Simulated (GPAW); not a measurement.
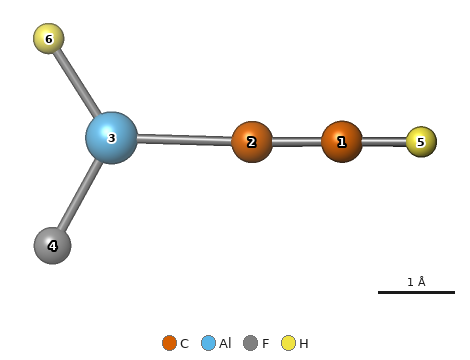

Fig. 1: The structure as given in the input (ball-and-stick view, seen at a tilt; atoms are numbered from 1 in the order of the input). Sticks mark near contacts.

## Property calculation of C$_{2}$H$_{2}$AlF

System: C$_{2}$H$_{2}$AlF.
Method: PBE/real-space grid, RKS, scalar-relativistic datasets (GPAW 26.7.0).

The geometry comes from this level: PBE0-D4/def2-TZVP.

The input (c2h2alf.py)
```python
import numpy as np
from ase.io import read
from ase.units import Debye
from gpaw import GPAW

atoms = read('c2h2alf.xyz')
atoms.center(vacuum=4.5)

calculator = GPAW(mode='fd', h=0.18, xc='PBE', maxiter=150, txt='-')
atoms.calc = calculator

energy = atoms.get_potential_energy()
print(f'Energy                  {energy:.5f} eV')
forces = atoms.get_forces()
print('Forces (eV/Ang)')
for symbol, f in zip(atoms.symbols, forces):
    print(f'{symbol:2} {f[0]:9.4f} {f[1]:9.4f} {f[2]:9.4f}')
dipole = atoms.get_dipole_moment() / Debye
print(f'Dipole                  {np.linalg.norm(dipole):.3f} D')
homo, lumo = calculator.get_homo_lumo()
print(f'HOMO = {homo:.3f} eV')
print(f'LUMO                    {lumo:.3f} eV')
print(f'Gap: {lumo - homo:.3f} eV')
```

File c2h2alf.xyz
```
6

C      1.661900    -0.284800    -0.787000
C      0.576900    -0.111600    -0.280500
Al    -1.100200     0.209700     0.538100
F     -2.307600    -0.871400     0.253900
H      2.617000    -0.441700    -1.236000
H     -1.405900     1.435700     1.465300
```

Machine: 1 thread of Arm Neoverse V2, 24 GiB of memory available, shared host.

Run as:
```bash
OMP_NUM_THREADS=1 python c2h2alf.py
```

The program's output
```
__  _  _
 | _ |_)|_||  |
 |__||  | ||/\| - 26.7.0

units:  Angstrom and eV
cores:  1
OpenMP: False

Versions:
  Python: 3.12.14
  ASE:    3.29.0
  Numpy:  2.5.5
  Scipy:  1.18.1
  Libxc:  7.0.0

        _gpaw.cpython-312-aarch64-linux-gnu.so

Input parameters:
  mode=FD(),
  h=0.18,
  maxiter=150,
  xc=XC(name='PBE')

Diagonalizing LCAO Hamiltonian
Converting LCAO to fd mode
        .---------------------------------.
       /|                                 |
      / |                                 |
     /  |                                 |
    /   |                                 |
   /    |                                 |
  /     |                                 |
 *      |                                 |
 |      |         H                       |
 |      |                                 |
 |      |         Al                      |
 |      |      F      C                   |
 |      |                C                |
 |      |                  H              |
 |      .---------------------------------.
 |     /                                 /
 |    /                                 /
 |   /                                 /
 |  /                                 /
 | /                                 /
 |/                                 /
 *---------------------------------*

Atoms  # Å, Bohr magnetons
|   | symbol |        x |        y |        z |    initial magnetic moments |
|---|--------|----------|----------|----------|-----------------------------|
| 0 |      C | 8.469500 | 5.086600 | 4.949000 | ( 0.0000,  0.0000,  0.0000) |
| 1 |      C | 7.384500 | 5.259800 | 5.455500 | ( 0.0000,  0.0000,  0.0000) |
| 2 |     Al | 5.707400 | 5.581100 | 6.274100 | ( 0.0000,  0.0000,  0.0000) |
| 3 |      F | 4.500000 | 4.500000 | 5.989900 | ( 0.0000,  0.0000,  0.0000) |
| 4 |      H | 9.424600 | 4.929700 | 4.500000 | ( 0.0000,  0.0000,  0.0000) |
| 5 |      H | 5.401700 | 6.807100 | 7.201300 | ( 0.0000,  0.0000,  0.0000) |

Unit cell  # Å
| periodic |         x |         y |         z |   lengths |    angles |
|----------|-----------|-----------|-----------|-----------|-----------|
|       no | 13.924600 |  0.000000 |  0.000000 | 13.924600 | 90.000000 |
|       no |  0.000000 | 11.307100 |  0.000000 | 11.307100 | 90.000000 |
|       no |  0.000000 |  0.000000 | 11.701300 | 11.701300 | 90.000000 |

Number of symmetries: 1
Symmetry operations  # r_c * U_cc + t_c -> r_c
|   | kind |            matrix            |
|---|------|------------------------------|
| 0 |  E   |  1, 0, 0,  0, 1, 0,  0, 0, 1 |

BZ-sampling:
  Number of BZ points: 1
  Number of IBZ points: 1

  Monkhorst-Pack size: [1, 1, 1]
  Monkhorst-Pack shift: [0, 0, 0]

K-points  # in reciprocal-cell coordinates
|   |                                coordinates |     weight |
|---|--------------------------------------------|------------|
| 0 | (  0.00000000,   0.00000000,   0.00000000) | 1.00000000 |

Uniform wave function grid shape: (np.int64(75), np.int64(63), np.int64(63))
Spin-components: 1 (collinear spins)
Bands:           16
Projectors:      26
Spin-degeneracy: 2
Datatype:        float64

  Storage: CPU
  Wave functions: 38_102_400 bytes (38_102_400 per core)

Parallelization:
  kpt:    1
  domain: 1
  band:   1

Density:
  Valence electrons: 20.0
  Components: 1
  Grid points: [76 64 64]
  Charge: 0.0  # |e|

Potential:
  Grid points: [76 64 64]

species:
  C:
    name:    Carbon
    Z:       6.0
    valence: 4
    core:    2
    charge:  0.0  # [|e|]
    file:    C.PBE.gz
    compensation charges:
      type: gauss
      rc: 0.20  # [Å]
      lmax: 2
    cutoffs:
      filter: 1.14  # [Å]
      core: 1.14  # [Å]
    projectors
    | kind |    occ | energy [eV] | rcut [Å] |
    |------|--------|-------------|----------|
    |   2s |  2.000 |     -13.751 |    0.635 |
    |   2p |  2.000 |      -5.284 |    0.635 |
    |    s |        |      13.461 |    0.635 |
    |    p |        |      21.927 |    0.635 |
    |    d |        |       0.000 |    0.635 |

    Using partial waves for C as LCAO basis

  Al:
    name:    Aluminium
    Z:       13.0
    valence: 3
    core:    10
    charge:  0.0  # [|e|]
    file:    Al.PBE.gz
    compensation charges:
      type: gauss
      rc: 0.34  # [Å]
      lmax: 2
    cutoffs:
      filter: 1.91  # [Å]
      core: 2.36  # [Å]
    projectors
    | kind |    occ | energy [eV] | rcut [Å] |
    |------|--------|-------------|----------|
    |   3s |  2.000 |      -7.753 |    1.085 |
    |   3p |  1.000 |      -2.712 |    1.085 |
    |    s |        |      19.459 |    1.085 |
    |    p |        |      24.499 |    1.085 |
    |    d |        |       0.000 |    1.085 |

    Using partial waves for Al as LCAO basis

  F:
    name:    Fluorine
    Z:       9.0
    valence: 7
    core:    2
    charge:  0.0  # [|e|]
    file:    F.PBE.gz
    compensation charges:
      type: gauss
      rc: 0.20  # [Å]
      lmax: 2
    cutoffs:
      filter: 1.14  # [Å]
      core: 0.74  # [Å]
    projectors
    | kind |    occ | energy [eV] | rcut [Å] |
    |------|--------|-------------|----------|
    |   2s |  2.000 |     -29.898 |    0.635 |
    |   2p |  5.000 |     -11.110 |    0.635 |
    |    s |        |      -2.687 |    0.635 |
    |    p |        |      16.102 |    0.635 |
    |    d |        |       0.000 |    0.635 |

    Using partial waves for F as LCAO basis

  H:
    name:    Hydrogen
    Z:       1.0
    valence: 1
    core:    0
    charge:  0.0  # [|e|]
    file:    H.PBE.gz
    compensation charges:
      type: gauss
      rc: 0.15  # [Å]
      lmax: 2
    cutoffs:
      filter: 0.85  # [Å]
      core: 0.53  # [Å]
    projectors
    | kind |    occ | energy [eV] | rcut [Å] |
    |------|--------|-------------|----------|
    |   1s |  1.000 |      -6.494 |    0.476 |
    |    s |        |      20.717 |    0.476 |
    |    p |        |       0.000 |    0.476 |

    Using partial waves for H as LCAO basis

Reference energy: -11397.740606  # eV

eigensolver:
  PPCG
  Converge bands: occupied
  niter=2

density mixing:
  MSR1-Mixer
  Pratt-step length: 0.05
  Maximum mixing coefficient: 0.75
  Old densities: 10
  SVD Regularization: 0.005
  Good broyden scale: 1.0
  Trust region scale: 1.0
  Backstep threshold: 4.0
  History deletion threshold: 6.0
  Fourier metric: weight=20.0, sigma=0.015

occupation numbers:
  # Zero width

FastPoissonSolver using
    Stencil: 6*3+1=19 point O(h^6) finite-difference Laplacian
    FFT axes: []
    FST axes: [np.int64(1), np.int64(2), np.int64(0)]

xc functional:
  name: PBE with 2 nearest neighbor stencil
interpolation: tri-quintic # 5. degree polynomial

Initialization done in: 1.973 s

convergence criteria:
- Maximum [total energy] change in last 3 cyles: 0.0005 eV / valence electron
- Maximum integral of absolute [dens]ity change: 0.0001 electrons / valence electron
- Maximum integral of absolute [eigenst]ate change: 4e-08 eV^2 / valence electron
maximum number of iterations: 150

SCF iterations
|iter     |     time |      energy | eigst |  dens |
|---------|----------|-------------|-------|-------|
|iter:   1| 00:00:03 |  -36.626455 | +1.15 |       |
|iter:   2| 00:00:04 |  -35.821856 | -0.10 | -0.64 |
|iter:   3| 00:00:06 |  -32.168712 | +0.59 | -0.68 |
|iter:   4| 00:00:07 |  -32.106399 | -0.04 | -1.28 |
|iter:   5| 00:00:08 |  -32.089324 | -0.92 | -1.52 |
|iter:   6| 00:00:10 |  -32.076446 | -1.46 | -1.77 |
|iter:   7| 00:00:11 |  -32.076890 | -2.56 | -2.40 |
|iter:   8| 00:00:12 |  -32.077032c| -3.23 | -2.68 |
|iter:   9| 00:00:14 |  -32.077041c| -4.21 | -3.30 |
|iter:  10| 00:00:15 |  -32.077043c| -4.94 | -3.76 |
|iter:  11| 00:00:17 |  -32.077043c| -5.78 | -4.35c|
|iter:  12| 00:00:18 |  -32.077043c| -6.53 | -4.84c|
|iter:  13| 00:00:19 |  -32.077043c| -7.25 | -5.43c|
|iter:  14| 00:00:20 |  -32.077043c| -7.67c| -5.82c|

Converged in 14 steps
SCF loop duration: 18.282 s (1.306 s/step)
Energy contributions relative to reference atoms: (reference = -11397.740606)

Energy contributions:
  Kinetic:          37.999684
  Coulomb:         -39.769580
  Zero:              0.388283
  External:          0.000000
  Xc:              -30.695430
  Entropy:           0.000000
  Spinorbit:         0.000000
  ----------------------------
  Free energy:     -32.077043
  Extrapolated:    -32.077043

dipole moment: (0.347735, 0.153358, -0.023614)  # |e|*Ang

Fermi level: -4.878
Eigenvalues  # (at kpt = [0.000, 0.000, 0.000])
| band index |      eig [eV] | occ [0-2] |
|------------|---------------|-----------|
|          0 |       -28.586 |     2.000 |
|        ... |               |           |
|          2 |       -13.676 |     2.000 |
|          3 |       -11.545 |     2.000 |
|          4 |       -10.145 |     2.000 |
|          5 |        -9.720 |     2.000 |
|          6 |        -9.665 |     2.000 |
|          7 |        -8.141 |     2.000 |
|          8 |        -7.475 |     2.000 |
|          9 |        -7.338 |     2.000 |
|         10 |        -2.418 |     0.000 |
|         11 |        -1.328 |     0.000 |
|         12 |        -0.667 |     0.000 |
|         13 |        -0.064 |     0.000 |
|         14 |         0.069 |     0.000 |
|         15 |         0.516 |     0.000 |

Gap: 4.920 eV
Transition (v -> c):
  (s=0, k=0, n=9, [0.00, 0.00, 0.00]) -> (s=0, k=0, n=10, [0.00, 0.00, 0.00])
No difference between direct/indirect transitions
vacuum-level: 0.000  # V
Energy                  -32.07704 eV

Forces  # eV/Ang
|        x |        y |        z |
|----------|----------|----------|
|  0.72319 | -0.10308 | -0.32437 |  # C    0
| -0.76005 |  0.10464 |  0.33972 |  # C    1
|  0.49033 |  0.48604 |  0.15159 |  # Al   2
| -0.73156 | -0.56792 | -0.29955 |  # F    3
|  0.20140 | -0.03821 | -0.09321 |  # H    4
| -0.03542 |  0.10501 |  0.07913 |  # H    5

Force computation time: 0.069  # s
Forces (eV/Ang)
C     0.7232   -0.1031   -0.3244
C    -0.7601    0.1046    0.3397
Al    0.4903    0.4860    0.1516
F    -0.7316   -0.5679   -0.2996
H     0.2014   -0.0382   -0.0932
H    -0.0354    0.1050    0.0791
Dipole                  1.829 D
HOMO = -7.338 eV
LUMO                    -2.418 eV
Gap: 4.920 eV
```

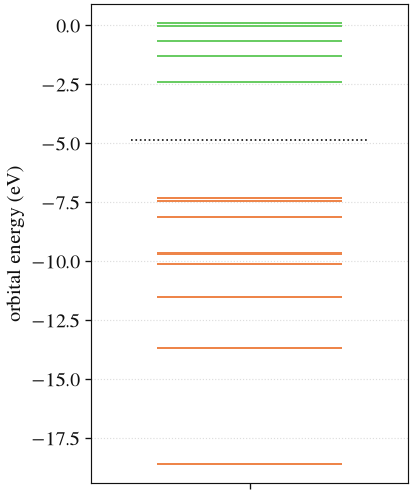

Fig. 2: Orbital energies near the frontier; the dotted line parts filled from empty levels, and levels within 0.02 eV of each other stand side by side. Highest filled −7.34 eV, lowest empty −2.42 eV, 4.92 eV apart.

Results in brief

| quantity | value |
| --- | --- |
| outcome | converged |
| energy relative to the program's reference atoms | −32.0770 eV |
| largest force | 0.973 eV/Å |
| HOMO | −7.34 eV |
| LUMO | −2.42 eV |
| dipole moment | 1.83 D |
| wall time | 21 s |
| peak memory | 0.79 GiB |
